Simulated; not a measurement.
# HfZr2: a trial structure relaxed, part 2 of 3

Aim: relax HfZr2 from this start, CaC2 type (I4/mmm, No. 139), and see where it ends.

DFT PBE, scalar-relativistic, plane waves, PAW.

### 3 A loose first relaxation

File input.yaml:

```yaml
crystal:
  lattice:
    - [-2.0292895027, 2.0292895027, 3.3282434517]
    - [2.0292895027, -2.0292895027, 3.3282434517]
    - [2.0292895027, 2.0292895027, -3.3282434517]
  atoms:
    - { symbol: Zr, position: [0.593, 0.593, 0.0] }
    - { symbol: Zr, position: [0.407, 0.407, 0.0] }
    - { symbol: Hf, position: [0.0, 0.0, 0.0] }
basis:
  ecutwfc: 420
kpoints:
  mp_grid: { grid: [6, 6, 6] }
hamiltonian:
  xc: pbe
scf:
  occupations: { method: gaussian, width: 0.1 }
  lower_state_search: "off"
output:
  forces: true
  stress: true
  eigenvalues: true
relax:
  adjacent_minimum: "off"
  f_tol: 0.04
  max_steps: 70
  cell: { stress_tol: 0.4 }
```

Started as:

```sh
dft run input.yaml --threads 1 --pin off --max-ram 2560MiB --backend cpu --events-out ev --progress --plain --runs-dir out
```

The log of the run:

```text
Warning: RAYON_NUM_THREADS=1 ignored (pool sized by the plan → 1); use --threads N
Engine: dft, aarch64-unknown-linux-gnu
Pseudopotentials: kind: paw
Pseudopotential: Zr, paw, valence charge 12, recommended cutoff 420 eV (normal), Zr.paw
Pseudopotential: Hf, paw, valence charge 26, recommended cutoff 420 eV (normal), Hf.paw
Functional definition: PBE
  parameter kappa = 0.804
  parameter beta = 0.06672455060314922
  exchange = pbe_x(kappa = kappa, mu = beta*pi^2/3)
  correlation = pbe_c(beta = beta)
Crystal: 3 atoms, lattice volume = 54.823 Å³
Basis set: ecut = 420 eV, 1079 PW (Γ), exchange–correlation on 60×60×60 points (8 copies of the dense FFT grid, shifted against one another)
Bands: 30, of which v1, the nominal top of the filled ones, is band 25 counted from 1 (24 counted from 0)
Symmetry: 16 space group operations
Space group: I4/mmm (ITA 139), of the structure as read, at distance tolerance 3.8e-5 Å
k-points: 30 of 216
Non-local potential: Zr, projectors of the file, l = 0: 3, l = 1: 2, l = 2: 2, l = 3: 2
Non-local potential: Hf, projectors of the file, l = 0: 3, l = 1: 2, l = 2: 2, l = 3: 3
PAW form: soft (Blöchl's): semilocal exchange-correlation on the pseudo side does not see the compensation charge
PAW one-centre angular grid: Zr, 590 points (default); XC on 64 Gauss nodes
PAW one-centre angular grid: Hf, 590 points (default); XC on 64 Gauss nodes
Initial density: superposition of atomic densities (neutral atoms: chi_scale 0, normalization atom), corrected by the library's trained network
Initial wavefunctions: pseudopotential atomic-orbital guess
Functional: x = pbe(κ = 0.804, μ = 0.2195149727645171), c = pbe(β = 0.06672455060314922)
SCF iter   1: F=—  HF=-26002.612100 eV  |F-HF|=—  |Δ(HF+E_count)|=         —  Δρ=2.22e0  dr2=4.68e3  ethr=1.77e-3  ⟨swp⟩=33.6  Hψ=13774  notcnv=0  defer=2
preconditioner: auto → none  [insulator: Δε(μ)=0.313 eV  Ē_g=19.834 eV  σ=0.100 eV  W_gap=0.97  n_scr=14 (ndim 8)  ℏωp=26.5 eV  f_vac=0.443  D(μ)=0.15/eV (n_scr^D=0)  ε∞_Penn≈2.8]
SCF iter   2: F=—  HF=-25095.691793 eV  |F-HF|=—  |Δ(HF+E_count)|=    9.07e2  Δρ=2.54e0  dr2=5.07e3  ethr=1.77e-3  ⟨swp⟩=19.3  Hψ=16260  notcnv=0  defer=67
SCF iter   3: F=—  HF=-24369.764218 eV  |F-HF|=—  |Δ(HF+E_count)|=    7.26e2  Δρ=1.12e0  dr2=1.01e3  ethr=1.77e-3  ⟨swp⟩=16.6  Hψ=13297  notcnv=0  defer=43
SCF iter   4: F=—  HF=-24060.045664 eV  |F-HF|=—  |Δ(HF+E_count)|=    3.10e2  Δρ=5.02e-1  dr2=1.37e2  ethr=1.77e-3  ⟨swp⟩=10.6  Hψ=5834  notcnv=0  defer=14
SCF iter   5: F=—  HF=-24008.559381 eV  |F-HF|=—  |Δ(HF+E_count)|=    5.15e1  Δρ=1.68e-1  dr2=8.52e0  ethr=1.77e-3  ⟨swp⟩=8.6  Hψ=3692  notcnv=0  defer=23
SCF iter   6: F=—  HF=-24010.396675 eV  |F-HF|=—  |Δ(HF+E_count)|=    1.84e0  Δρ=1.36e-1  dr2=2.34e1  ethr=1.77e-3  ⟨swp⟩=7.4  Hψ=3080  notcnv=0  defer=18  recentre
SCF iter   7: F=—  HF=-24008.958556 eV  |F-HF|=—  |Δ(HF+E_count)|=    1.44e0  Δρ=1.16e-1  dr2=7.47e0  ethr=1.77e-3  ⟨swp⟩=7.4  Hψ=3258  notcnv=0  defer=19
SCF iter   8: F=—  HF=-24007.262511 eV  |F-HF|=—  |Δ(HF+E_count)|=    1.70e0  Δρ=5.42e-2  dr2=2.54e0  ethr=1.77e-3  ⟨swp⟩=3.7  Hψ=2101  notcnv=0  defer=18
SCF iter   9: F=—  HF=-24006.774288 eV  |F-HF|=—  |Δ(HF+E_count)|=   4.88e-1  Δρ=2.30e-2  dr2=5.67e-1  ethr=1.77e-3  ⟨swp⟩=3.6  Hψ=1604  notcnv=0  defer=17
SCF iter  10: F=—  HF=-24006.661272 eV  |F-HF|=—  |Δ(HF+E_count)|=   1.13e-1  Δρ=3.27e-3  dr2=7.82e-3  ethr=1.13e-3  ⟨swp⟩=4.4  Hψ=1621  notcnv=0  defer=17
SCF iter  11: F=—  HF=-24006.660541 eV  |F-HF|=—  |Δ(HF+E_count)|=   7.31e-4  Δρ=1.00e-3  dr2=8.83e-4  ethr=1.56e-5  ⟨swp⟩=2.5  Hψ=1414  notcnv=0  defer=13
SCF iter  12: F=—  HF=-24006.660409 eV  |F-HF|=—  |Δ(HF+E_count)|=   1.32e-4  Δρ=1.53e-4  dr2=1.57e-5  ethr=1.77e-6  ⟨swp⟩=2.1  Hψ=1091  notcnv=0  defer=13
SCF iter  13: F=—  HF=-24006.660403 eV  |F-HF|=—  |Δ(HF+E_count)|=   5.31e-6  Δρ=5.20e-5  dr2=1.98e-6  ethr=3.14e-8  ⟨swp⟩=2.7  Hψ=1566  notcnv=0  defer=13
SCF iter  14: F=-24006.660403 eV  HF=-24006.660403 eV  |F-HF|=3.91e-8  |Δ(HF+E_count)|=   3.71e-7  Δρ=1.11e-5  dr2=6.09e-8  ethr=2.00e-10  ⟨swp⟩=11.5  Hψ=6634  notcnv=0
SCF 1 converged in 14 iterations: F = -24006.660403 eV  dr2 = 6.09e-8
relax step   1: F+E_penalty+E_count = -24006.66040284 eV  Δ(F+E_penalty+E_count) = +0.000e0 eV  max|allowed force component| = 3.416e2 eV/Å  Δτ_max = 0.0000 Å  P = +423.196 GPa  Ω = 54.823 Å³  (14 SCF iters, dr2 threshold 1.00e-7 eV, accepted)
Crystal: 3 atoms, lattice volume = 55.773 Å³
Basis set: ecut = 420 eV, 1111 PW (Γ), exchange–correlation on 60×60×60 points (8 copies of the dense FFT grid, shifted against one another)
Initial density: handed on by an earlier stage of this run
Initial wavefunctions: those handed on with the density
SCF iter   1: F=—  HF=-24079.261402 eV  |F-HF|=—  |Δ(HF+E_count)|=         —  Δρ=1.44e-1  dr2=3.02e1  ethr=3.10e-3  ⟨swp⟩=6.6  Hψ=4256  notcnv=0
preconditioner: auto → Kerker (q_TF=auto, 2.679 Å⁻¹)  [metal: Δε(μ)=0.016 eV  Ē_g=17.783 eV  σ=0.100 eV  W_gap=0.09  n_scr=14 (ndim 8)  ℏωp=33.0 eV  f_vac=0.000  D(μ)=2.67/eV (n_scr^D=22)]
SCF iter   2: F=—  HF=-24075.633935 eV  |F-HF|=—  |Δ(HF+E_count)|=    3.63e0  Δρ=8.72e-2  dr2=1.11e1  ethr=3.10e-3  ⟨swp⟩=3.0  Hψ=1890  notcnv=0  defer=13
SCF iter   3: F=—  HF=-24073.746993 eV  |F-HF|=—  |Δ(HF+E_count)|=    1.89e0  Δρ=1.56e-2  dr2=1.98e-1  ethr=3.10e-3  ⟨swp⟩=3.4  Hψ=2184  notcnv=0  defer=13
SCF iter   4: F=—  HF=-24073.720689 eV  |F-HF|=—  |Δ(HF+E_count)|=   2.63e-2  Δρ=8.67e-3  dr2=2.45e-2  ethr=3.95e-4  ⟨swp⟩=2.3  Hψ=1960  notcnv=0  defer=13
SCF iter   5: F=—  HF=-24073.689062 eV  |F-HF|=—  |Δ(HF+E_count)|=   3.16e-2  Δρ=2.68e-3  dr2=4.17e-3  ethr=4.90e-5  ⟨swp⟩=2.0  Hψ=1595  notcnv=0  defer=13
SCF iter   6: F=—  HF=-24073.688696 eV  |F-HF|=—  |Δ(HF+E_count)|=   3.66e-4  Δρ=9.37e-4  dr2=3.86e-4  ethr=8.35e-6  ⟨swp⟩=2.6  Hψ=1413  notcnv=0  defer=13
SCF iter   7: F=—  HF=-24073.688705 eV  |F-HF|=—  |Δ(HF+E_count)|=   9.15e-6  Δρ=1.74e-4  dr2=1.50e-5  ethr=7.72e-7  ⟨swp⟩=2.0  Hψ=1275  notcnv=0  defer=13
SCF iter   8: F=—  HF=-24073.688712 eV  |F-HF|=—  |Δ(HF+E_count)|=   6.38e-6  Δρ=4.31e-5  dr2=1.01e-6  ethr=2.99e-8  ⟨swp⟩=2.0  Hψ=1605  notcnv=0  defer=13
SCF iter   9: F=-24073.688712 eV  HF=-24073.688712 eV  |F-HF|=8.85e-8  |Δ(HF+E_count)|=   2.38e-7  Δρ=1.16e-5  dr2=9.43e-8  ethr=6.00e-10  ⟨swp⟩=7.5  Hψ=4218  notcnv=0
SCF 2 converged in 9 iterations: F = -24073.688712 eV  dr2 = 9.43e-8
relax step   2: F+E_penalty+E_count = -24073.68871179 eV  Δ(F+E_penalty+E_count) = -6.703e1 eV  max|allowed force component| = 5.643e1 eV/Å  Δτ_max = 0.1936 Å  P = +110.715 GPa  Ω = 55.773 Å³  energy of the carried Pulay correction = -4.298e-3 eV  (9 SCF iters, dr2 threshold 3.00e-7 eV, accepted)
Crystal: 3 atoms, lattice volume = 60.889 Å³
Basis set: ecut = 420 eV, 1191 PW (Γ), exchange–correlation on 60×60×60 points (8 copies of the dense FFT grid, shifted against one another)
iter 1 solved again at ethr=2.71e-3 eV; its pass at ethr=3.10e-3 eV (dr2=1.35e0 eV) is discarded
SCF iter   1: F=—  HF=-24079.579582 eV  |F-HF|=—  |Δ(HF+E_count)|=         —  Δρ=2.95e-2  dr2=1.36e0  ethr=2.71e-3  ⟨swp⟩=1.0  Hψ=4742  notcnv=0
preconditioner: auto → Kerker (q_TF=auto, 2.640 Å⁻¹)  [metal: Δε(μ)=0.048 eV  Ē_g=17.471 eV  σ=0.100 eV  W_gap=0.27  n_scr=14 (ndim 8)  ℏωp=31.6 eV  f_vac=0.000  D(μ)=4.57/eV (n_scr^D=60)]
SCF iter   2: F=—  HF=-24079.406366 eV  |F-HF|=—  |Δ(HF+E_count)|=   1.73e-1  Δρ=1.66e-2  dr2=4.33e-1  ethr=2.71e-3  ⟨swp⟩=1.6  Hψ=929  notcnv=0
SCF iter   3: F=—  HF=-24079.359449 eV  |F-HF|=—  |Δ(HF+E_count)|=   4.69e-2  Δρ=5.48e-3  dr2=3.01e-2  ethr=8.66e-4  ⟨swp⟩=2.0  Hψ=1439  notcnv=0
SCF iter   4: F=—  HF=-24079.325089 eV  |F-HF|=—  |Δ(HF+E_count)|=   3.44e-2  Δρ=2.88e-3  dr2=6.12e-3  ethr=6.02e-5  ⟨swp⟩=2.3  Hψ=1649  notcnv=0
SCF iter   5: F=—  HF=-24079.327127 eV  |F-HF|=—  |Δ(HF+E_count)|=   2.04e-3  Δρ=2.17e-3  dr2=2.31e-3  ethr=1.22e-5  ⟨swp⟩=2.0  Hψ=1660  notcnv=0
SCF iter   6: F=—  HF=-24079.323531 eV  |F-HF|=—  |Δ(HF+E_count)|=   3.60e-3  Δρ=5.74e-4  dr2=1.83e-4  ethr=4.62e-6  ⟨swp⟩=2.0  Hψ=1647  notcnv=0
SCF iter   7: F=—  HF=-24079.323108 eV  |F-HF|=—  |Δ(HF+E_count)|=   4.23e-4  Δρ=1.23e-4  dr2=1.11e-5  ethr=3.65e-7  ⟨swp⟩=2.0  Hψ=1651  notcnv=0
SCF iter   8: F=—  HF=-24079.323067 eV  |F-HF|=—  |Δ(HF+E_count)|=   4.14e-5  Δρ=2.69e-5  dr2=5.52e-7  ethr=2.23e-8  ⟨swp⟩=2.2  Hψ=1655  notcnv=0
SCF iter   9: F=-24079.323066 eV  HF=-24079.323066 eV  |F-HF|=3.02e-8  |Δ(HF+E_count)|=   6.08e-7  Δρ=6.81e-6  dr2=3.56e-8  ethr=6.00e-10  ⟨swp⟩=7.5  Hψ=4724  notcnv=0
SCF 3 converged in 9 iterations: F = -24079.323066 eV  dr2 = 3.56e-8
relax step   3: F+E_penalty+E_count = -24079.32306628 eV  Δ(F+E_penalty+E_count) = -5.634e0 eV  max|allowed force component| = 3.469e1 eV/Å  Δτ_max = 0.0140 Å  P = +65.230 GPa  Ω = 60.889 Å³  energy of the carried Pulay correction = -2.624e-2 eV  (9 SCF iters, dr2 threshold 3.00e-7 eV, accepted)
[... from here on, the SCF cycles and remarks between the steps are left out ...]
relax step   4: F+E_penalty+E_count = -24083.76514332 eV  Δ(F+E_penalty+E_count) = -4.442e0 eV  max|allowed force component| = 1.662e1 eV/Å  Δτ_max = 0.0381 Å  P = +33.060 GPa  Ω = 64.189 Å³  energy of the carried Pulay correction = -3.940e-2 eV  (9 SCF iters, dr2 threshold 3.00e-7 eV, accepted)
relax step   5: F+E_penalty+E_count = -24086.02636952 eV  Δ(F+E_penalty+E_count) = -2.261e0 eV  max|allowed force component| = 8.110e0 eV/Å  Δτ_max = 0.0373 Å  P = +15.727 GPa  Ω = 66.778 Å³  energy of the carried Pulay correction = -4.922e-2 eV  (9 SCF iters, dr2 threshold 3.00e-7 eV, accepted)
relax step   6: F+E_penalty+E_count = -24087.23870041 eV  Δ(F+E_penalty+E_count) = -1.212e0 eV  max|allowed force component| = 4.364e0 eV/Å  Δτ_max = 0.0390 Å  P = +7.054 GPa  Ω = 67.858 Å³  energy of the carried Pulay correction = -5.320e-2 eV  (8 SCF iters, dr2 threshold 3.00e-7 eV, accepted)
relax step   7: F+E_penalty+E_count = -24088.11813679 eV  Δ(F+E_penalty+E_count) = -8.794e-1 eV  max|allowed force component| = 1.772e0 eV/Å  Δτ_max = 0.0721 Å  P = +2.426 GPa  Ω = 68.065 Å³  energy of the carried Pulay correction = -5.396e-2 eV  (8 SCF iters, dr2 threshold 3.00e-7 eV, accepted)
relax step   8: F+E_penalty+E_count = -24088.50471398 eV  Δ(F+E_penalty+E_count) = -3.866e-1 eV  max|allowed force component| = 6.091e-1 eV/Å  Δτ_max = 0.0562 Å  P = +2.530 GPa  Ω = 66.182 Å³  energy of the carried Pulay correction = -4.700e-2 eV  (8 SCF iters, dr2 threshold 3.00e-7 eV, accepted)
relax step   9: F+E_penalty+E_count = -24088.55861664 eV  Δ(F+E_penalty+E_count) = -5.390e-2 eV  max|allowed force component| = 3.389e-2 eV/Å  Δτ_max = 0.0301 Å  P = +1.534 GPa  Ω = 65.829 Å³  energy of the carried Pulay correction = -4.567e-2 eV  (7 SCF iters, dr2 threshold 3.00e-7 eV, accepted)
relax step  10: F+E_penalty+E_count = -24088.56177795 eV  Δ(F+E_penalty+E_count) = -3.161e-3 eV  max|allowed force component| = 6.354e-2 eV/Å  Δτ_max = 0.0020 Å  P = +0.696 GPa  Ω = 66.436 Å³  energy of the carried Pulay correction = -4.795e-2 eV  (5 SCF iters, dr2 threshold 3.00e-7 eV, accepted)
relax step  11: F+E_penalty+E_count = -24088.56131630 eV  Δ(F+E_penalty+E_count) = +4.617e-4 eV  max|allowed force component| = 4.675e-2 eV/Å  Δτ_max = 0.0077 Å  P = +0.155 GPa  Ω = 66.874 Å³  energy of the carried Pulay correction = -4.958e-2 eV  (6 SCF iters, dr2 threshold 3.00e-7 eV, accepted)
relax step  12: F+E_penalty+E_count = -24088.56147422 eV  Δ(F+E_penalty+E_count) = -1.579e-4 eV  max|allowed force component| = 2.517e-3 eV/Å  Δτ_max = 0.0034 Å  P = -0.065 GPa  Ω = 66.933 Å³  energy of the carried Pulay correction = -4.980e-2 eV  (5 SCF iters, dr2 threshold 3.00e-7 eV, accepted)
relax step  13: F+E_penalty+E_count = -24088.70815458 eV  Δ(F+E_penalty+E_count) = -1.467e-1 eV  max|allowed force component| = 2.020e-2 eV/Å  Δτ_max = 0.0000 Å  P = +1.960 GPa  Ω = 66.933 Å³  stress off target by 6.17e0 GPa  SCF on the basis re-selected at this cell (its energy is not comparable with the rows above)  (7 SCF iters)
relax step  14: F+E_penalty+E_count = -24088.74853507 eV  Δ(F+E_penalty+E_count) = -4.038e-2 eV  max|allowed force component| = 2.408e-2 eV/Å  Δτ_max = 0.0007 Å  P = +0.952 GPa  Ω = 67.518 Å³  energy of the carried Pulay correction = -1.285e-4 eV  (6 SCF iters, dr2 threshold 3.00e-7 eV, accepted)
relax step  15: F+E_penalty+E_count = -24088.77212930 eV  Δ(F+E_penalty+E_count) = -2.359e-2 eV  max|allowed force component| = 1.844e-3 eV/Å  Δτ_max = 0.0004 Å  P = -0.508 GPa  Ω = 68.574 Å³  energy of the carried Pulay correction = -3.518e-4 eV  (6 SCF iters, dr2 threshold 3.00e-7 eV, accepted)
relax step  16: F+E_penalty+E_count = -24088.77743595 eV  Δ(F+E_penalty+E_count) = -5.307e-3 eV  max|allowed force component| = 2.160e-2 eV/Å  Δτ_max = 0.0021 Å  P = -0.115 GPa  Ω = 68.227 Å³  energy of the carried Pulay correction = -3.197e-4 eV  (7 SCF iters, dr2 threshold 3.00e-7 eV, accepted)
Basis set: ecut = 420 eV, 1315 PW (Γ), exchange–correlation on 80×80×80 points (8 copies of the dense FFT grid, shifted against one another)
iter 1 solved again at ethr=3.55e-9 eV; its pass at ethr=3.10e-3 eV (dr2=1.77e-6 eV) is discarded
SCF iter   1: F=—  HF=-24088.777840 eV  |F-HF|=—  |Δ(HF+E_count)|=         —  Δρ=8.74e-5  dr2=6.19e-7  ethr=3.55e-9  ⟨swp⟩=4.0  Hψ=5772  notcnv=0
preconditioner: auto → Kerker (q_TF=auto, 2.591 Å⁻¹)  [metal: Δε(μ)=0.019 eV  Ē_g=14.615 eV  σ=0.100 eV  W_gap=0.10  n_scr=22 (ndim 8)  ℏωp=27.7 eV  f_vac=0.000  D(μ)=5.38/eV (n_scr^D=76)]
SCF iter   2: F=—  HF=-24088.777843 eV  |F-HF|=—  |Δ(HF+E_count)|=   3.09e-6  Δρ=4.64e-5  dr2=1.84e-7  ethr=1.24e-9  ⟨swp⟩=1.4  Hψ=914  notcnv=0
SCF iter   3: F=—  HF=-24088.777844 eV  |F-HF|=—  |Δ(HF+E_count)|=   9.09e-7  Δρ=2.41e-6  dr2=3.10e-9  ethr=3.68e-10  ⟨swp⟩=2.0  Hψ=1607  notcnv=0
SCF iter   4: F=—  HF=-24088.777844 eV  |F-HF|=—  |Δ(HF+E_count)|=  5.75e-10  Δρ=1.12e-6  dr2=8.87e-10  ethr=3.84e-12  ⟨swp⟩=4.2  Hψ=3118  notcnv=0
SCF iter   5: F=-24088.777844 eV  HF=-24088.777844 eV  |F-HF|=7.28e-12  |Δ(HF+E_count)|=  3.64e-10  Δρ=5.15e-7  dr2=1.23e-10  ethr=1.77e-12  ⟨swp⟩=4.0  Hψ=2749  notcnv=0
SCF 17 converged in 5 iterations: F = -24088.777844 eV  dr2 = 1.23e-10
relax step  17: F+E_penalty+E_count = -24088.77784362 eV  Δ(F+E_penalty+E_count) = -4.077e-4 eV  max|allowed force component| = 2.172e-2 eV/Å  Δτ_max = 0.0000 Å  P = -0.117 GPa  Ω = 68.227 Å³  stress off target by 1.92e-1 GPa  SCF on the basis re-selected at this cell (its energy is not comparable with the rows above)  (5 SCF iters)
basis re-selected at this cell: Δ(F+E_penalty+E_count) = -4.077e-4 eV, ΔP = -0.002 GPa vs the last step (what re-selecting the basis moved, of the pressure what is left beyond the Pulay correction that the steps carried, after the strain that the cell walked since its last selection, with what the two solves' SCF thresholds leave and, on support functions, any second-order correction that the steps lacked; it is no measure of the basis error at this ecutwfc). The dense FFT grid was sized anew with the basis: this SCF ran on 40×40×40 points, the steps before it on 36×36×36, so part of this shift can come from that change (see relax.cell in the input reference). This SCF's stress stands 1.92e-1 GPa from its target on what of the cell is left free (relax.cell.stress_tol is 4.00e-1 GPa) and its largest allowed force component is 2.17e-2 eV/Å (relax.f_tol is 4.00e-2 eV/Å): within both
SCF converged after 5 iterations
Free energy (F): -24088.777844 eV
Harris-Foulkes:  -24088.777844 eV  (|F-HF|=7.28e-12)
Internal energy: -24088.750939 eV  (E = F + TS)
E sigma→0 (E₀):  -24088.764391 eV
Entropy (-TS):   -0.026905 eV (-8.968 meV/atom)
Fermi energy:    15.848381 eV
--- Per-component energies (eV) ---
  E_band       = -204.910887
  E_kinetic    = 1091.506201
  E_local      = -7268.446079  (includes V_loc(G=0)·N_el)
  E_nonlocal   = -1082.680829
  E_hartree    = 3221.107883
  E_xc         = -623.400264
  E_vxc        = -648.072184  (∫ρ·V_xc dr)
  E_paw        = -12836.252105  (= ΣΔE_a)
  E_vpaw       = 1260.566275  (= ΣTr[D̂ρ^β])
  E_aug_tail   = 0.000049  (compensation charges beyond the density's cutoff)
  E_ewald      = -6590.585794
  E_smearing   = -0.026905  (= −TS)
  E_closure    = 0.000000  (closes the sum)
  Σ components = -24088.777844   (vs F -24088.777844, Δ=0.00e0)
--- Forces (eV/Å), atoms counted from 1 ---
  atom   1  Zr     0.00000000    -0.00000000     0.02172473
  atom   2  Zr     0.00000000    -0.00000000    -0.02172473
  atom   3  Hf    -0.00000000     0.00000000     0.00000000
  max |Σ_I F_I| component: 1.39e-17 eV/Å
--- Stress (GPa, compression-positive) ---
       -0.191875      -0.000000       0.000000
       -0.000000      -0.191875       0.000000
        0.000000      -0.000000       0.033373
  P = ⅓ Tr σ = -0.1168 GPa (-1.168 kbar)
--- Band table (eV; the first three rows and the last of 30) ---
  k-point 0: bands = ["-45.7758", "-32.5343", "-32.3796", "-14.4866", "-14.4368", "-14.4368", "-10.8403", "-10.6533", "-10.6533", "-10.2973", "-10.2973", "-10.2729", "4.2335", "4.2368", "4.2387", "4.2427", "4.2427", "4.2492", "4.2492", "9.8330", "14.3798", "14.4550", "14.7060", "14.9037", "15.9653", "17.3146", "17.3146", "17.5369", "17.5369", "18.0053"]
  k-point 1: bands = ["-45.7749", "-32.5162", "-32.3925", "-14.4865", "-14.4555", "-14.4499", "-10.8381", "-10.6961", "-10.6042", "-10.4092", "-10.3008", "-10.2536", "4.2365", "4.2380", "4.2392", "4.2412", "4.2420", "4.2487", "4.2488", "10.6419", "14.4883", "14.6122", "14.7281", "14.7529", "15.9757", "16.2281", "16.2836", "17.5677", "17.6744", "17.9908"]
  k-point 2: bands = ["-45.7732", "-32.4793", "-32.4183", "-14.4931", "-14.4898", "-14.4741", "-10.8653", "-10.7805", "-10.5741", "-10.4997", "-10.3068", "-10.2437", "4.2380", "4.2389", "4.2392", "4.2408", "4.2418", "4.2495", "4.2496", "12.1941", "14.3171", "14.5506", "14.8611", "15.0936", "15.8208", "15.8355", "16.0285", "16.9686", "17.9205", "19.2993"]
  k-point 29: bands = ["-45.7757", "-32.5062", "-32.4093", "-14.4660", "-14.4406", "-14.4406", "-10.6619", "-10.6619", "-10.6184", "-10.5320", "-10.2796", "-10.2796", "4.2344", "4.2382", "4.2388", "4.2420", "4.2420", "4.2497", "4.2497", "11.6522", "12.4154", "13.0402", "13.4054", "16.5532", "16.5532", "16.7971", "16.7971", "17.1490", "17.1785", "17.9034"]
--- Relaxed structure (15 steps of the walk, 15 accepted, 2 SCFs on fresh bases) ---
  F+E_penalty+E_count = -24088.77784362 eV   max|allowed force component| = 2.172e-2 eV/Å   (the final SCF, on the basis selected at the relaxed cell)
  cell:  # Å, volume = 68.2273 Å³
    - [-1.8917392417607206, 1.8917392417607206, 4.766236964225359]
    - [1.8917392417607206, -1.8917392417607206, 4.766236964225359]
    - [1.8917392417607206, 1.8917392417607206, -4.766236964225359]
  atoms:
    - { symbol: Zr, position: [0.6651504620135853, 0.6651504620135853, -5.152723041367482e-35] }
    - { symbol: Zr, position: [0.33484953798641476, 0.33484953798641476, -6.710010614496175e-36] }
    - { symbol: Hf, position: [6.080817358094813e-19, 6.080817358094813e-19, -4.489706297983779e-35] }
```

Wall time 83 s (1 thread of Arm Neoverse V1, shared host); peak memory 0.41 GiB.

The steps of the relaxation:

```
step  E - E(step 1) (eV/cell)  largest force component (eV/Å)  pressure (GPa)  volume (Å³)
   1                   0.0000                        341.6303          423.20        54.82
   2                 -67.0283                         56.4327          110.72        55.77
   3                 -72.6627                         34.6945           65.23        60.89
   4                 -77.1047                         16.6221           33.06        64.19
   5                 -79.3660                          8.1101           15.73        66.78
   6                 -80.5783                          4.3644            7.05        67.86
   7                 -81.4577                          1.7720            2.43        68.07
   8                 -81.8443                          0.6091            2.53        66.18
   9                 -81.8982                          0.0339            1.53        65.83
  10                 -81.9014                          0.0635            0.70        66.44
  11                 -81.9009                          0.0467            0.16        66.87
  12                 -81.9011                          0.0025           -0.07        66.93
  13                 -82.0478                          0.0202            1.96        66.93
  14                 -82.0881                          0.0241            0.95        67.52
  15                 -82.1117                          0.0018           -0.51        68.57
  16                 -82.1170                          0.0216           -0.11        68.23
  17                 -82.1174                          0.0217           -0.12        68.23
```

Step 1 is the start. Steps 13, 17 each repeat the geometry before them on a plane-wave basis chosen anew, so the energy can jump there without any move.

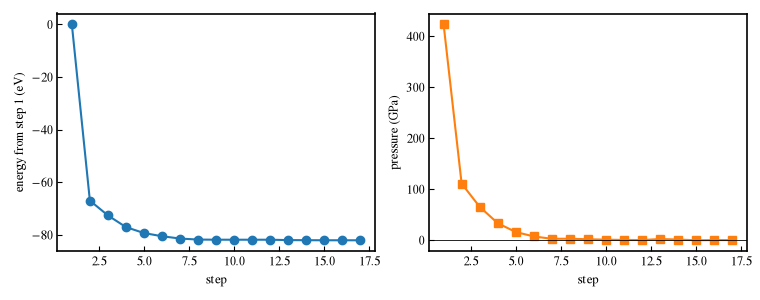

Energy and pressure along the relaxation.

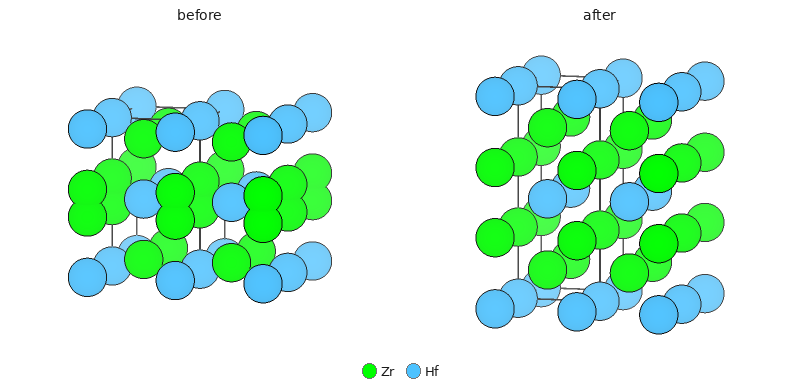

Before and after, at one scale.

Lengths and angles in the start's conventional setting:

|  | before | after | change |
| --- | --- | --- | --- |
| a (Å) | 4.059 | 3.783 | -6.8 % |
| b (Å) | 4.059 | 3.783 | -6.8 % |
| c (Å) | 6.656 | 9.532 | +43.2 % |
| volume (Å³/atom) | 18.27 | 22.74 | +24.5 % |
| shortest distance (Å) | 1.238 | 3.104 | +150.7 % |
| space group (0.01 Å) | I4/mmm | I4/mmm | same |

Forces and stress were held to the start's 16 operations: a distortion of lower symmetry was not tested.

(Part 2 of 3 ends here.)
